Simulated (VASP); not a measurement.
# Band structure of bilayer of arsenene

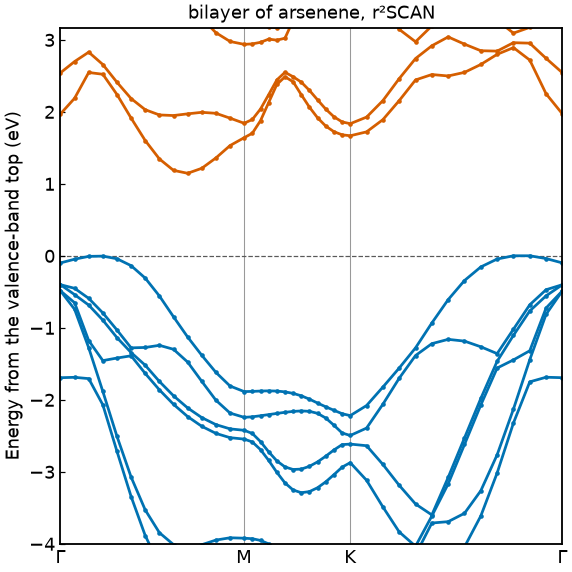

Bilayer of arsenene; a = 3.565 Å in the plane. The bands below were taken from an r²SCAN calculation by VASP (a plane-wave cutoff of 350 eV and 12 × 12 × 1 k-points). Dots are the computed points. Zero is the top of the valence band.

Along this path the valence-band top lies between Γ and K (about 15 % of the way from Γ) and the conduction-band bottom between M and Γ (about 31 % of the way from M). That makes an indirect gap of 1.15 eV. Vertical transitions start at 1.90 eV, between M and Γ (about 46 % of the way from M). Another maximum, between Γ and M (about 23 % of the way from Γ), lies only 5 meV lower. Spin–orbit coupling isn't included.

```
point  highest filled (eV)  lowest empty (eV)  difference (eV)
    Γ                −0.10               1.97             2.07
    M                −1.89               1.64             3.53
    K                −2.22               1.67             3.89
```

The run (VASP, SCF and bands, r2SCAN+rVV10, As, 4 atoms, k-mesh 12×12×1, cutoff 350 eV) took 1.9 min on 4 MPI ranks of Intel Xeon Platinum 8175M at 2.50GHz (Skylake/Cascade Lake), shared host.
